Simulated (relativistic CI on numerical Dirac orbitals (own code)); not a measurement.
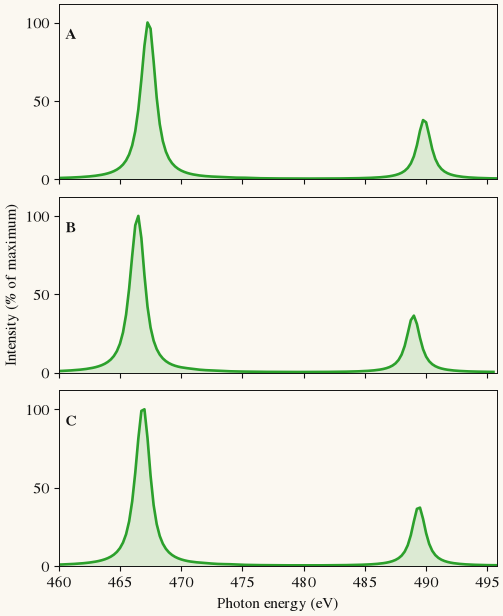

M₂,₃ X-ray absorption of Ru²⁺ (ruthenium, Z = 44), [Kr] 4d⁶, in 3 environments. Multiplet model: relativistic Dirac–Coulomb–Breit theory, one configuration a step, Slater integrals scaled by 0.7, 10 K, Voigt broadening (Lorentzian 1.2 eV, Gaussian 0.4 eV full widths), computed with a radial Dirac CI code.

(1) a field of Oh symmetry with 10Dq = 46,200 cm⁻¹
(2) a field of Oh symmetry with 10Dq = 40,250 cm⁻¹
(3) a field of Oh symmetry with 10Dq = 34,350 cm⁻¹

Which panel belongs to which field?

Answer. A is (1), maxima at 467.3 eV (100) and 489.8 eV (38); B is (3), maxima at 466.4 eV (100) and 489.0 eV (36); C is (2), maxima at 466.9 eV (100) and 489.4 eV (37) (heights in % of each maximum). The ground-state spin is S = 0.01 in all.

Caveat: free-ion energies, so absolute edge positions are off by a few eV from solids.
